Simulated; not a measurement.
# CH7SSi (charge +1): what the fields show

```xyz
10

C    -0.6215   -1.3115    1.0140
S    -2.3639   -0.8349    0.7254
Si   -2.9252    0.3974    2.5698
H    -0.0179   -0.4499    1.3260
H    -0.6447   -2.0878    1.7910
H    -0.2531   -1.7436    0.0737
H    -2.1842    0.1919   -0.1484
H    -4.2412    0.9395    2.1657
H    -1.8284    1.3846    2.7019
H    -2.9491   -0.6628    3.6022
```

Geometry: r2SCAN-D4/def2-SVP.

These are results of isolated molecule in a Gaussian basis; Kohn-Sham density functional theory, functional PBE0, not measurements.

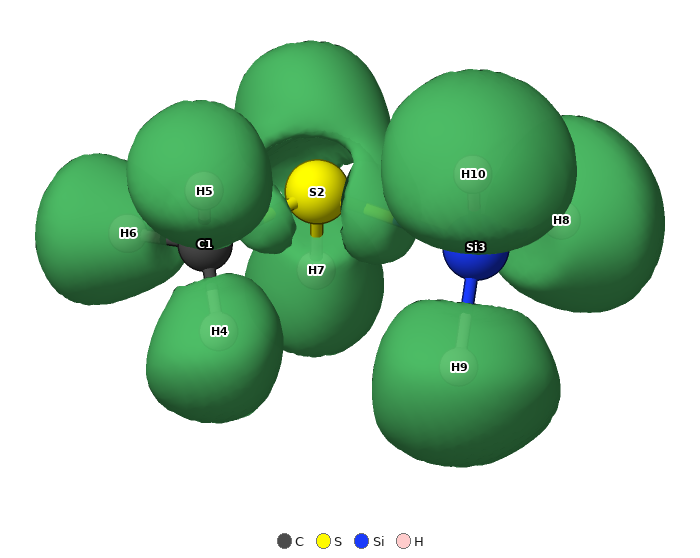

Figure 1. Isosurface of the ELF at 0.8 (green), seen from one side. Only the valence region is drawn (cores and ρ < 0.01 e/Å³ removed).

### What do the ELF domains correspond to?

The surface consists of one region between bonded C–S atoms (shared pairs), six regions around hydrogen nuclei and one joined region spread over several atoms (H, S), in which their bonds and any lone pairs are merged. Along the contacts the grid gives the following. C–S (1.83 Å): the ELF peaks at about 0.90 between the atoms, as expected for a shared electron pair. Si–S (2.29 Å): the ELF peaks at about 0.95 between the atoms; localised, covalent bonding.

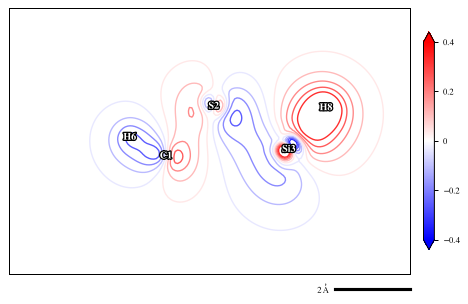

Figure 2. The HOMO−1 on the plane of atoms C1, S2 and Si3 (values in Å⁻³ᐟ²; the overall sign is arbitrary).

### What is the character of this orbital?

It lies mainly on Si3 (about 35 %), H8 (about 25 %), H9 (about 15 %) and S2 (about 10 %). Its energy is −15.24 eV.

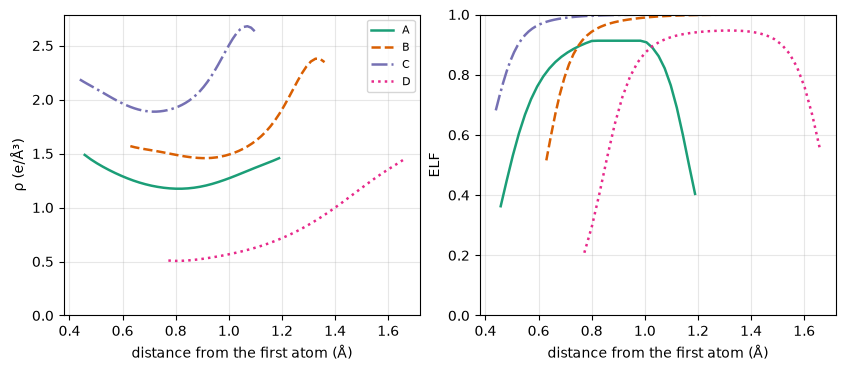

Figure 3. Total electron density and electron localisation function along straight lines between neighbouring atoms. The curves leave out the atomic cores.

### Which curve belongs to which contact (C–H, C–S, Si–S and S–H)? The first atom named is at distance zero.

Curve A: C–S (1.83 Å): ρ at the midpoint is about 1.2 e/Å³; the ELF peaks at about 0.90 between the atoms; a covalent bond. Curve B: S–H (1.36 Å): ρ at the midpoint is about 1.5 e/Å³; the ELF climbs to about 1 towards the hydrogen, as it does in any bond to H: an ordinary covalent bond to hydrogen. Curve C: C–H (1.10 Å): the density is about 2 e/Å³ at the midpoint; the ELF climbs to about 1 towards the hydrogen (a covalent bond by its length). Curve D: Si–S (2.29 Å): ρ at the midpoint is about 0.66 e/Å³, with its minimum of 0.51 e/Å³ about 0.8 Å from Si; the ELF peaks at about 0.95 between the atoms: a covalent bond.

Time and hardware: the run behind this (10 atoms in its input) needed 5.1 s on 2 threads of Arm Neoverse V1. Command: `dft run input.yaml --threads 2 --pin off --max-ram 4350MiB --events-out events.jsonl --progress --plain --runs-dir runs`. The host was shared with other jobs. The program was a development build.
